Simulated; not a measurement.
# 1T-SnF2 monolayer in a perpendicular field, part 2 of 2

Aim: how the 1T-SnF2 monolayer screens a field along its normal, and what the field does to its bands. A positive field points along +c.

Plane-wave DFT, PBE-D3(BJ), built-in PAW.

So far, gap on the k-mesh (eV): step 2 (relaxing the slab) 2.41.

### Step 3. Single point, field 0, start network

A sawtooth potential applies the field, turning back in the middle of the vacuum. With the dipole correction the typed value is the field outside the slab. The induced dipole is small, so the SCF threshold is tight.

The cell differs from the one that the last finished run ended in (c 35.575 → 19.938 Å).

File input.yaml:

```yaml
crystal:
  lattice:
    - [3.8884710472, 0.0, 0.0]
    - [-1.9442355236, 3.3675147088, 0.0]
    - [0.0, 0.0, 19.9380818048]
  atoms:
    - { symbol: F, position: [0.6666666667, 0.3333333333, 0.4513974859] }
    - { symbol: Sn, position: [0.0, 0.0, 0.5] }
    - { symbol: F, position: [0.3333333333, 0.6666666667, 0.5486025141] }
kpoints:
  mp_grid: { grid: [18, 18, 1] }
  band_path:
    path: [[0, 0, 0], [0.5, 0, 0], [0.33333333, 0.33333333, 0], [0, 0, 0]]
    npoints: 16
hamiltonian:
  xc: pbe
  dispersion: d3bj
scf:
  occupations: { method: fermi_dirac, width: 0.02585 }
  convergence: { dr2_threshold: 1.0e-10 }
efield:
  axis: 3
  dipole_correction: true
  ramp_position: 0.97
  ramp_width: 0.06
  amplitude: 0
output:
  dos: { projected: true, e_range: [-6, 5] }
  write_potential: true
  write_density: true
  volumetric_format: npy
  elf: true
```

On the command line:

```bash
> dft run input.yaml --threads 2 --pin off --max-ram 3072MiB --backend cpu --events-out ev --progress --plain --runs-dir out
```

Numbers of over 12 decimals in the logs are rounded to 6 here.

Log:

```text
[...]
Crystal: 3 atoms, lattice volume = 261.079 Å³
Basis set: ecut = 420 eV, 5179 PW (Γ)
Bands: 18, of which v1, the nominal top of the filled ones, is band 14 counted from 1 (13 counted from 0)
Symmetry: 6 space group operations
k-points: 37 of 324 (time reversal used)
[...]
SCF iter   1: F=—  HF=-7641.868477 eV  |F-HF|=—  |Δ(HF+E_count)|=         —  Δρ=2.04e-3  dr2=9.24e-3  ethr=1.77e-3  p=0.000 e·Å  D=7.75e-14 V/Å  ΔV_dip=-0.00 eV  dr2_dipole=9.95e-11  V_vac-E_F(+/−)=4.93/4.93 eV  ⟨swp⟩=6.7  Hψ=3759  notcnv=0
efield: sawtooth ramp at fractional position 0.9700 (set: `efield.ramp_position`, or a place that a band, a saddle search or an elastic batch's reference lends), width 0.0600; the density the first Hamiltonian is built on has a dipole p = 0.000 e·Å; the dipole correction subtracts the counter field D = 7.75e-14 V/Å, which shifts the + side's vacuum level by -0.00 eV against the − side's; the planar-averaged density in the ramp window peaks in size at 3.6e-6 e/Å³
[...]
SCF iter   2: F=—  HF=-7641.867830 eV  |F-HF|=—  |Δ(HF+E_count)|=   6.47e-4  Δρ=1.58e-3  dr2=3.62e-3  ethr=3.30e-5  p=-0.000 e·Å  D=-5.87e-6 V/Å  ΔV_dip=0.00 eV  dr2_dipole=5.06e-10  V_vac-E_F(+/−)=4.90/4.90 eV  ⟨swp⟩=2.1  Hψ=1633  notcnv=0
[...]
SCF iter  10: F=-7641.867521 eV  HF=-7641.867521 eV  |F-HF|=1.82e-12  |Δ(HF+E_count)|=  1.55e-11  Δρ=7.62e-8  dr2=1.28e-11  ethr=1.00e-12  p=-0.000 e·Å  D=-2.87e-7 V/Å  ΔV_dip=0.00 eV  dr2_dipole=4.34e-13  V_vac-E_F(+/−)=4.91/4.91 eV  ⟨swp⟩=2.1  Hψ=1398  notcnv=0
SCF 1 converged in 10 iterations: F = -7641.867521 eV  dr2 = 1.28e-11
[...]
NSCF: frozen V_eff on 49 k-points
efield: sawtooth ramp at fractional position 0.9700 (kept from the solve that this one continues, or follows in the run), width 0.0600; the density the first Hamiltonian is built on has a dipole p = -0.000 e·Å; the dipole correction subtracts the counter field D = -2.87e-7 V/Å, which shifts the + side's vacuum level by +0.00 eV against the − side's; the planar-averaged density in the ramp window peaks in size at 4.7e-8 e/Å³
[...]
SCF converged after 10 iterations
Free energy (F): -7641.867521 eV
[...]
Internal energy: -7641.867521 eV  (E = F + TS)
E sigma→0 (E₀):  -7641.867521 eV
Fermi energy:    -2.628516 eV
Dipole field:    D = 0.000000 V/Å  (p = 0.000001 e·Å, saw-weighted, corrected)
Work function:   Φ+ = 4.9090 eV   Φ− = 4.9090 eV
Levels:          The Fermi level and band energies are counted from a zero that moves with the ramp; work functions are not
[...]
--- Band table (eV; the first three rows and the last of 37) ---
  k-point 0: bands = [... 10 lower, -7.3523, -7.3523, -6.8181, -5.9085, -1.4373, 1.8830, 2.3045, 2.5680]
  k-point 1: bands = [... 10 lower, -7.2778, -7.2673, -6.8009, -5.8428, -1.3925, 1.8885, 2.3443, 2.4461]
  k-point 2: bands = [... 10 lower, -7.2248, -7.1874, -6.7637, -5.6607, -1.2636, 1.8242, 2.3264, 2.4634]
  k-point 36: bands = [... 10 lower, -7.5377, -6.7170, -6.7170, -3.8514, 0.6086, 1.3797, 1.3797, 5.2434]
```

Run time: 34 s. Hardware: 2 threads of AMD EPYC (Zen 3), shared host; peak memory 0.55 GiB.

The column dr2 measures how far the density is from self-consistency, as an energy; F and HF (Harris–Foulkes) agree once it is small.

This step gave:

```
dipole along the normal            : 7.05e-7 e·Å
gap along the path                 : 2.414 eV
smallest direct gap along the path : 3.721 eV
ionisation energy, upper face      : 6.132 eV
electron affinity, upper face      : 3.718 eV
gap, the smaller of path and mesh  : 2.414 eV
```

Running mean over a fixed 2.5 Å (it still follows the layers) of the planar mean; the ramp of the sawtooth is left out. The electron's electrostatic potential energy less the Fermi level by z:

```
z (Å)  electron's electrostatic potential energy less the Fermi level (eV)
    3                                                                 4.91
    4                                                                 4.91
    5                                                                 4.91
    6                                                                 4.90
    7                                                                 4.79
    8                                                                 2.35
    9                                                               -0.640
   10                                                                -3.39
   11                                                               -0.480
   12                                                                 2.61
   13                                                                 4.81
   14                                                                 4.91
   15                                                                 4.91
   16                                                                 4.91
   17                                                                 4.91
```

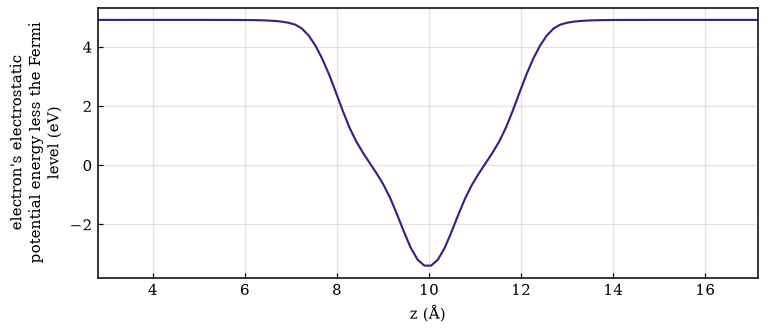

Electron's electrostatic potential energy less the Fermi level against z.

The density of states has structure finer than the step of the table below, so its rows give means over 0.5 eV, whole bins alone (the curve runs from -6 to 3.18 eV). Peaks (eV: height): -5.72: 24.5, -4.57: 11.4, -4.07: 47.2.

Density of states against energy, zero at the Fermi level of the run, which the smearing sets inside the gap; means over each step:

```
energy (eV)  density of states (states/eV a cell)
       -5.5                                  6.45
       -5.0                                  2.02
       -4.5                                  6.12
       -4.0                                  5.88
       -3.5                                0.0111
       -3.0                                 0.407
       -2.5                                 0.567
       -2.0                                 0.891
       -1.5                                  2.00
       -1.0                                0.0680
       -0.5                                     0
        0.0                                     0
        0.5                                     0
        1.0                                0.0482
        1.5                                 0.580
        2.0                                 0.934
        2.5                                  1.74
```

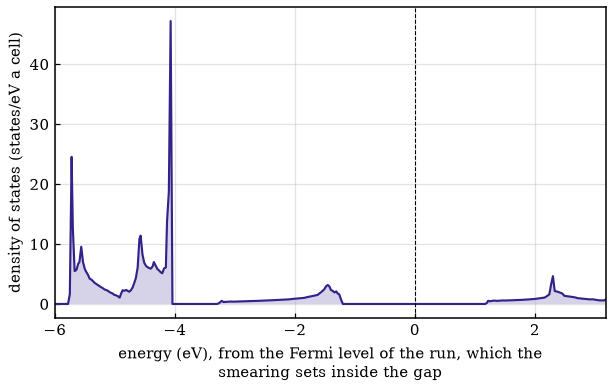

Density of states, plotted against energy.

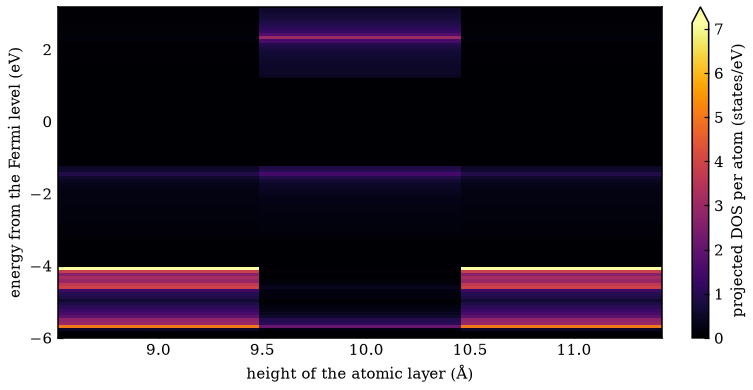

Projected DOS per atom over height of the atomic layer and energy from the Fermi level. Layers: F Sn F from below.

The electronic bands at the labelled points (eV, zero at the Fermi level of the run, which the smearing sets inside the gap):

```
point  band 11  band 12  band 13  band 14  band 15  band 16  band 17  band 18
    Γ    -4.72    -4.72    -4.19    -3.28     1.19     4.51     4.93     5.20
    M    -4.35    -4.35    -4.14    -1.46     2.26     3.54     5.80     6.76
    K    -4.91    -4.09    -4.09    -1.22     3.24     4.01     4.01     7.87
    Γ    -4.72    -4.72    -4.19    -3.28     1.19     4.51     4.93     5.20
```

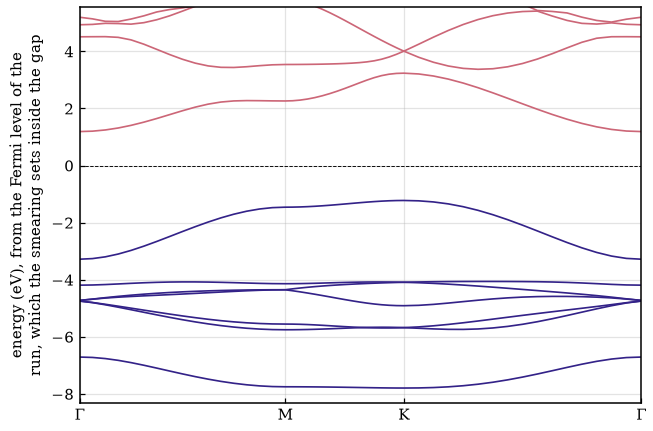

Electronic bands along the path; lines of filled and empty bands in two colours.

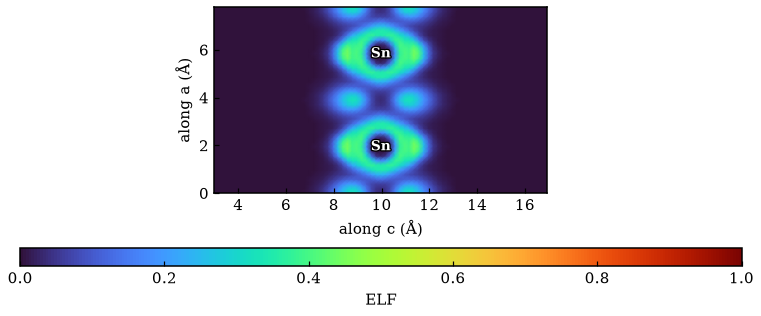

ELF in the ca plane at fractional y = 0.000, with atoms of Sn within 0.2 Å of it. It is the smooth field of the valence electrons, not physical close to the nuclei. The map starts off the cell's origin, so that atoms lie inside it. The far vacuum is left out of the map.

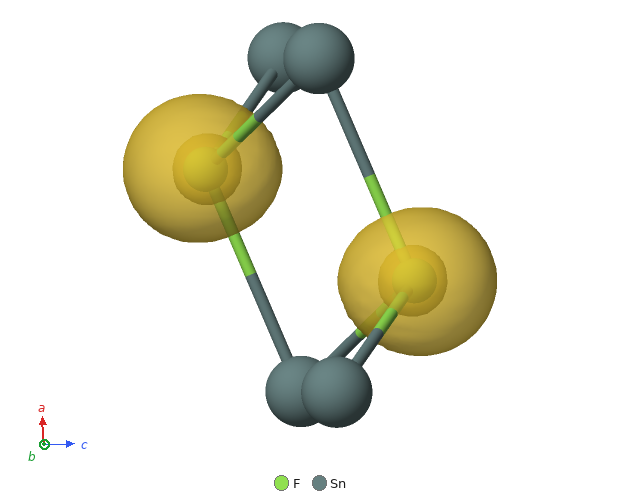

Surface of ELF = 0.74.

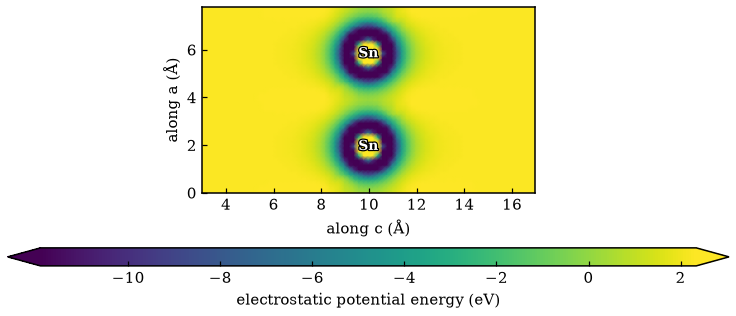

Electrostatic potential energy in the ca plane at fractional y = 0.000, with atoms of Sn within 0.2 Å of it. With pseudopotentials it is smooth inside the atoms' cores, unlike the true potential. The map starts off the cell's origin, so that atoms lie inside it. The far vacuum is left out of the map.

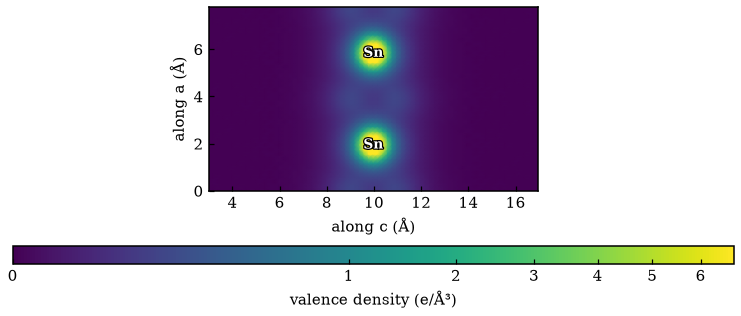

Valence density in the ca plane at fractional y = 0.000, with atoms of Sn within 0.2 Å of it. It is the smooth field of the valence electrons, not physical close to the nuclei. The map starts off the cell's origin, so that atoms lie inside it. The colour scale is stretched toward low values. The far vacuum is left out of the map.

The gap is 2.41 eV, with the valence edge 6.13 eV and the conduction edge 3.72 eV under the upper vacuum level.

### Step 4. Single point, field 0.1 V/Å

Changes to input.yaml since step 3:

```diff
@@ -23,7 +23,6 @@
   dipole_correction: true
-  ramp_position: 0.97
-  ramp_width: 0.06
-  amplitude: 0
+  ramp_position: 0.9248
+  ramp_width: 0.1505
+  amplitude: 0.1
 output:
-  dos: { projected: true, e_range: [-6, 5] }
   write_potential: true
@@ -31,2 +30 @@
   volumetric_format: npy
-  elf: true
```

Log:

```text
[...]
Crystal: 3 atoms, lattice volume = 261.079 Å³
Basis set: ecut = 420 eV, 5179 PW (Γ)
Bands: 18, of which v1, the nominal top of the filled ones, is band 14 counted from 1 (13 counted from 0)
Symmetry: 6 space group operations
k-points: 37 of 324 (time reversal used)
[...]
--- Band table (eV; the first three rows and the last of 37) ---
  k-point 0: bands = [... 10 lower, -7.3425, -7.3425, -6.8191, -5.9084, -1.4384, 1.7064, 2.3657, 2.5295]
  k-point 1: bands = [... 10 lower, -7.2767, -7.2661, -6.8018, -5.8428, -1.3937, 1.7302, 2.3094, 2.5570]
  k-point 2: bands = [... 10 lower, -7.2245, -7.1870, -6.7643, -5.6608, -1.2648, 1.7489, 2.1528, 2.6484]
  k-point 36: bands = [... 10 lower, -7.5381, -6.7301, -6.7045, -3.8518, 0.6079, 1.3787, 1.3795, 5.1405]
[key lines of the parts left out:]
SCF converged after 11 iterations
Free energy (F): -7641.868495 eV
Fermi energy:    -2.629305 eV
Dipole field:    D = 0.013499 V/Å  (p = 0.019477 e·Å, saw-weighted, corrected)
```

Run time: 35 s. Hardware: 2 threads; peak memory 0.54 GiB.

The dipole is 0.0195 e·Å, and the gap 2.413 eV.

### Step 5. Single point, field -0.1 V/Å

Changes to input.yaml since step 4:

```diff
@@ -25,3 +25,3 @@
   ramp_width: 0.1505
-  amplitude: 0.1
+  amplitude: -0.1
 output:
```

Log:

```text
[...]
Crystal: 3 atoms, lattice volume = 261.079 Å³
Basis set: ecut = 420 eV, 5179 PW (Γ)
Bands: 18, of which v1, the nominal top of the filled ones, is band 14 counted from 1 (13 counted from 0)
Symmetry: 6 space group operations
k-points: 37 of 324 (time reversal used)
[...]
--- Band table (eV; the first three rows and the last of 37) ---
  k-point 0: bands = [... 10 lower, -7.3423, -7.3423, -6.8190, -5.9082, -1.4382, 1.7065, 2.3658, 2.5293]
  k-point 1: bands = [... 10 lower, -7.2765, -7.2660, -6.8017, -5.8426, -1.3935, 1.7303, 2.3094, 2.5571]
  k-point 2: bands = [... 10 lower, -7.2244, -7.1868, -6.7642, -5.6607, -1.2646, 1.7491, 2.1528, 2.6485]
  k-point 36: bands = [... 10 lower, -7.5379, -6.7299, -6.7043, -3.8517, 0.6081, 1.3789, 1.3797, 5.1407]
[key lines of the parts left out:]
SCF converged after 11 iterations
Free energy (F): -7641.868495 eV
Fermi energy:    -2.629132 eV
Dipole field:    D = -0.013499 V/Å  (p = -0.019477 e·Å, saw-weighted, corrected)
```

Run time: 37 s. Hardware: 2 threads; peak memory 0.54 GiB.

The dipole is -0.0195 e·Å, and the gap 2.413 eV.

### Step 6. Response, atoms held

This step: plane-wave DFT, PBE-D3(BJ), built-in PAW; response to a field along the normal, atoms held.

The dipoles give the slope, and the difference of two potentials shows where the field is screened.

This step gave:

```
equivalent conductor thickness p/(ε₀AE) : 2.691 Å
distance between the outer atoms        : 1.938 Å
```

Table of dipole of the cell by applied field:

```csv
applied field (V/Å),dipole of the cell (e·Å)
-0.1000,-0.0195
0.0000,7.0e-7
0.1000,0.0195
```

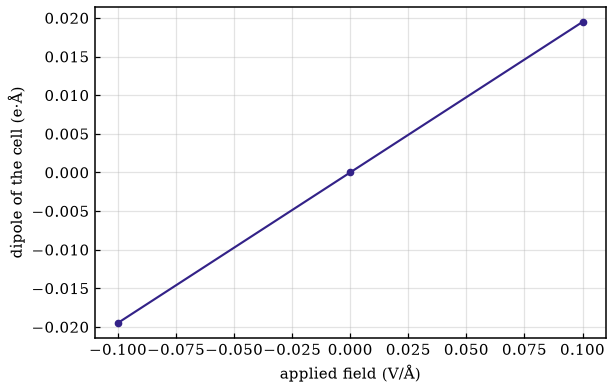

Dipole of the cell against applied field.

Local field over the applied field, running mean. From the potentials at -0.1 and 0.1 V/Å; running mean over 2.5 Å. Table of local field over applied field by z:

```csv
z (Å),local field over applied field
5,0.999
6,0.994
7,0.941
8,0.723
9,0.379
10,0.195
11,0.399
12,0.742
13,0.949
14,0.995
15,1.000
```

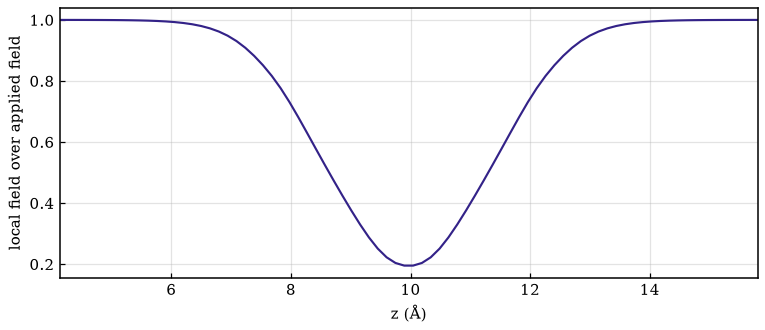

Local field over applied field, plotted against z.

The induced electron density oscillates, so the rows of the table below give means over windows of 0.5 Å about each position, cut where the curve ends. Its maxima inside the range that stand out by 2 % of the span (Å: e/Å³ per V/Å): 8.42: 0.00297, 9.01: 0.00384, 11.22: -0.00248. Its minima: 8.71: 0.00248, 10.93: -0.00384, 11.52: -0.00297.

Electrons, planar mean, per unit field. Table of induced electron density by z; means over each step:

```
z (Å)  induced electron density (e/Å³ per V/Å)
  4.5                                   5.4e-7
  5.0                                   2.0e-6
  5.5                                   7.4e-6
  6.0                                   2.7e-5
  6.5                                   9.1e-5
  7.0                                   2.9e-4
  7.5                                   8.3e-4
  8.0                                  0.00196
  8.5                                  0.00279
  9.0                                  0.00319
  9.5                                   9.6e-4
 10.0                                  -9.8e-6
 10.5                                 -0.00128
 11.0                                 -0.00318
 11.5                                 -0.00277
 12.0                                 -0.00181
 12.5                                  -7.2e-4
 13.0                                  -2.5e-4
 13.5                                  -7.9e-5
 14.0                                  -2.3e-5
 14.5                                  -6.4e-6
 15.0                                  -1.7e-6
 15.5                                  -4.6e-7
```

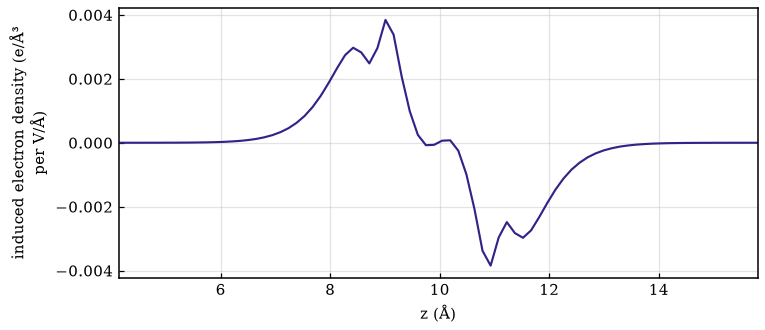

Induced electron density, plotted against z.

The smaller of the gaps on the path and on the k-mesh, counted as 0 under 0.03 eV. The gap stays at 2.41 eV for applied field from -0.1 to 0.1 V/Å.

By hand: between -0.1 and 0.1 V/Å the dipole changes by 0.03895 e·Å, a slope of 0.1948 e·Å²/V. A perfect conductor of thickness t has p = ε₀AEt, so t = 180.95 × 0.1948 / 13.094 = 2.69 Å (e/ε₀ = 180.95 V·Å, A in Å²).

The induced dipole is that of a conductor 2.69 Å thick.

### Step 7. Summary of results

| Quantity | Value |
| --- | --- |
| gap without field | 2.41 eV |
| ionisation energy, upper face | 6.13 eV |
| electron affinity, upper face | 3.72 eV |
| equivalent conductor thickness, atoms held | 2.69 Å |

The induced dipole equals that of a perfect conductor 2.69 Å thick, while the outer atoms lie 1.94 Å apart; an out-of-plane ε follows only once a thickness t is chosen, by 1 − 1/ε = 2.69 Å / t. The gap stays within 0.01 eV of 2.41 eV over the fields run, up to 0.1 V/Å in size. Semilocal functionals give gaps that are too small, and excitons are not included. Spin-orbit coupling is left out, which matters for the bands of elements this heavy.

[Logs are printed without paths, hosts, clocks, repeated set-up lines and the standing remarks that a program may print on its own settings, such as how far it seeks lower states.]

[Hosts, paths, dates, database ids (printed as entryN), source tags and the programs' standing remarks are cut or masked in the printed files.]

[Maps of the electrostatic potential energy from the program leave out the sawtooth potential of an applied field or a dipole correction, so their vacuum need not be flat; planar profiles and work functions include it.]
